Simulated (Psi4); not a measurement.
# NH2 (SMILES [NH2]) at USVWN5/def2-TZVPPD

Aim: the vertical doublet–quartet gap of NH2 at USVWN5/def2-TZVPPD, from 2 runs. 

Program for the calculation: Psi4 1.11.

## Step 1: The system as given

NH2 has 3 atoms, charge 0, and is taken as a doublet. As SMILES, `[NH2]`. The shape is that of a PBE0-D4/def2-TZVP optimisation.

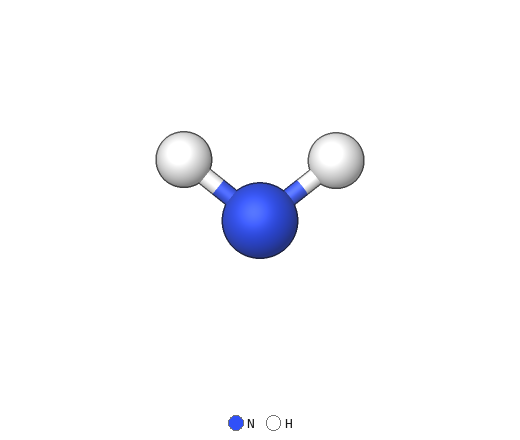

The structure, seen from a chosen angle (nitrogen blue, hydrogen white).

## Step 2: Energy and forces at USVWN5/def2-TZVPPD

File h2n.py:

```python
import psi4

psi4.set_memory('2200 MB')
psi4.set_num_threads(1)
psi4.set_output_file('run.log', False)

m = psi4.geometry("""
0 2
N
H 1 1.026897
H 1 1.026892 2 103.0934
symmetry c1
""")

psi4.set_options({
    'basis': 'def2-TZVPPD',
    'reference': 'uks',
    'puream': True,
    'e_convergence': 1e-09,
    'd_convergence': 1e-08,
    'scf_type': 'pk',
    'dft_radial_points': 99,
    'dft_spherical_points': 590,
    'maxiter': 100,
})

result, w = psi4.gradient('scf', dft_functional={"name": "SVWN5", "x_functionals": {"LDA_X": {}}, "c_functionals": {"LDA_C_VWN": {}}}, molecule=m, return_wfn=True)
psi4.oeprop(w, 'WIBERG_LOWDIN_INDICES', 'LOWDIN_CHARGES', 'QUADRUPOLE')
print('gradient / Eh bohr^-1')
print(result.np.round(6))
print(f'energy = {w.energy():.10f} Eh')
```

On the command line:

```console
$ python h2n.py
```

run.log:

```text
[...]
  Running in c1 symmetry.
[...]
  Nuclear repulsion =    7.543469834310265
[...]
  Multiplicity = 2
[...]
  Nalpha       = 5
  Nbeta        = 4
[...]
    Number of basis functions: 71
[...]
   @UKS iter   1:   -55.25548590361801   -2.15913e-01   8.68363e-03 DIIS/ADIIS
[...]
   @UKS iter   9:   -55.42085510649895   -2.35758e-11   5.16174e-09 DIIS
[...]
   @S^2 Observed:                7.525201254E-01
[...]
    Orbital Energies [Eh]
    ---------------------
    Alpha Occupied:
       1A    -13.899501     2A     -0.777143     3A     -0.432261
       4A     -0.290558     5A     -0.273435
    Alpha Virtual:
       6A     -0.011434     7A      0.062195     8A      0.108223
       9A      0.114577    10A      0.139485    11A      0.158223
      12A      0.170856    13A      0.225276    14A      0.260590
      15A      0.269722    16A      0.275656    17A      0.338514
      18A      0.409585    19A      0.411642    20A      0.515298
      21A      0.529844    22A      0.534426    23A      0.584742
      24A      0.650209    25A      0.745676    26A      0.833512
[...]
  @UKS Final Energy:   -55.42085510649895
   => Energetics <=
    Nuclear Repulsion Energy =              7.5434698343102653
    One-Electron Energy =                 -90.1276064073865371
    Two-Electron Energy =                  34.2374798307932124
    DFT Exchange-Correlation Energy =      -7.0741983642158868
    Empirical Dispersion Energy =           0.0000000000000000
    VV10 Nonlocal Energy =                  0.0000000000000000
    Total Energy =                        -55.4208551064989550
[...]
  -Total Gradient:
     Atom            X                  Y                   Z
    ------   -----------------  -----------------  -----------------
       1       -0.008129760979    -0.006451846928    -0.000000000127
       2       -0.000266845589     0.008678877301     0.000000000064
       3        0.008396731817    -0.002226930878     0.000000000064
[...]
 Multipole Moments:
 ------------------------------------------------------------------------------------
     Multipole            Electronic (a.u.)      Nuclear  (a.u.)        Total (a.u.)
 ------------------------------------------------------------------------------------
 L = 1.  Multiply by 2.5417464519 to convert [e a0] to [Debye]
 Dipole X            :          0.2720554           -0.8198494           -0.5477940
 Dipole Y            :          0.2160449           -0.6510514           -0.4350065
 Dipole Z            :         -0.0000000            0.0000000           -0.0000000
 Magnitude           :                                                    0.6995062
 L = 2.  Multiply by 1.3450342976 to convert [e a0^2] to [Debye ang]
 Quadrupole XX       :         -8.3802495            3.2502012           -5.1300483
 Quadrupole XY       :          0.3815928           -1.0868101           -0.7052173
[...]
```

On the terminal:

```text
gradient / Eh bohr^-1
[[-0.00813  -0.006452 -0.      ]
 [-0.000267  0.008679  0.      ]
 [ 0.008397 -0.002227  0.      ]]
energy = -55.4208551065 Eh
```

It took 15 s on 1 thread of Intel Xeon at 2.50GHz (Skylake/Cascade Lake), shared host; peak memory 0.35 GiB.

## Step 3: The quartet: a single-point energy at USVWN5/def2-TZVPPD

File calc.dat:

```
memory 2200 mb

molecule molecule1 {
  0 4
  N      0.63700778    -0.37796412     0.31403469
  H      0.24708169     1.52296808     0.30127904
  H     -0.88408947    -1.14498506    -0.61529483
  units bohr
  symmetry c1
  no_reorient
  no_com
}

set basis def2-TZVPPD
set reference uks
set puream true
set e_convergence 1e-09
set d_convergence 1e-08
set scf_type pk
set dft_radial_points 99
set dft_spherical_points 590
set maxiter 100

e, wfn = energy('scf', dft_functional={"name": "SVWN5", "x_functionals": {"LDA_X": {}}, "c_functionals": {"LDA_C_VWN": {}}}, return_wfn=True)
oeprop(wfn, 'WIBERG_LOWDIN_INDICES', 'LOWDIN_CHARGES', 'QUADRUPOLE')
```

On the command line:

```console
$ psi4 -n 1 calc.dat calc.out
```

calc.out:

```text
[...]
  Running in c1 symmetry.
[...]
  Nuclear repulsion =    7.543471866975350
[...]
  Multiplicity = 4
[...]
  Nalpha       = 6
  Nbeta        = 3
[...]
    Number of basis functions: 71
[...]
   @UKS iter   1:   -55.10842667541878   -6.88532e-02   4.21974e-03 DIIS/ADIIS
[...]
   @UKS iter   9:   -55.14663669947399   -3.02691e-12   6.99626e-09 DIIS
[...]
   @S^2 Observed:                3.752628707E+00
[...]
    Orbital Energies [Eh]
    ---------------------
    Alpha Occupied:
       1A    -14.104397     2A     -0.939126     3A     -0.577150
       4A     -0.520323     5A     -0.440076     6A     -0.083999
    Alpha Virtual:
       7A     -0.022469     8A      0.022913     9A      0.047356
      10A      0.072340    11A      0.077639    12A      0.110456
      13A      0.162792    14A      0.175040    15A      0.189133
      16A      0.189754    17A      0.265987    18A      0.327545
      19A      0.336486    20A      0.409819    21A      0.428183
      22A      0.449763    23A      0.501422    24A      0.555292
      25A      0.664293    26A      0.752482    27A      0.808305
[...]
  @UKS Final Energy:   -55.14663669947399
   => Energetics <=
    Nuclear Repulsion Energy =              7.5434718669753504
    One-Electron Energy =                 -88.5445883644643033
    Two-Electron Energy =                  32.8093337134159313
    DFT Exchange-Correlation Energy =      -6.9548539154009710
    Empirical Dispersion Energy =           0.0000000000000000
    VV10 Nonlocal Energy =                  0.0000000000000000
    Total Energy =                        -55.1466366994739872
[...]
 Multipole Moments:
 ------------------------------------------------------------------------------------
     Multipole            Electronic (a.u.)      Nuclear  (a.u.)        Total (a.u.)
 ------------------------------------------------------------------------------------
 L = 1.  Multiply by 2.5417464519 to convert [e a0] to [Debye]
 Dipole X            :         -3.4155840            3.8220467            0.4064627
 Dipole Y            :          2.0265798           -2.2677658           -0.2411860
 Dipole Z            :         -1.6838525            1.8842270            0.2003745
 Magnitude           :                                                    0.5133542
 L = 2.  Multiply by 1.3450342976 to convert [e a0^2] to [Debye ang]
 Quadrupole XX       :        -12.6283182            3.6831159           -8.9452023
 Quadrupole XY       :          0.1850712           -0.2967958           -0.1117246
[...]
```

Run time: 12 s. Hardware: 1 thread of Intel Xeon at 2.50GHz (Skylake/Cascade Lake), shared host; peak memory 0.35 GiB.

## Step 4: Results

Level: USVWN5/def2-TZVPPD.

| quantity | value |
| --- | --- |
| doublet: total energy | -55.42086 Eh |
| doublet: dipole moment | 1.78 D |
| doublet: HOMO energy (highest over α and β) | -7.19 eV |
| doublet: LUMO energy (lowest over α and β) | -5.19 eV |
| doublet: ⟨S²⟩ | 0.753 |
| doublet: largest force on an atom | 0.534 eV/Å |
| quartet: total energy | -55.14664 Eh |
| quartet: dipole moment | 1.30 D |
| quartet: HOMO energy (highest over α and β) | -2.29 eV |
| quartet: ⟨S²⟩ | 3.753 |
| vertical energy of the quartet above the doublet | 7.462 eV |

What this shows: At this shape the quartet lies 7.46 eV (720 kJ/mol) above the doublet. The largest force (doublet) is 0.53 eV/Å: the shape isn't a stationary point for this species at this level.
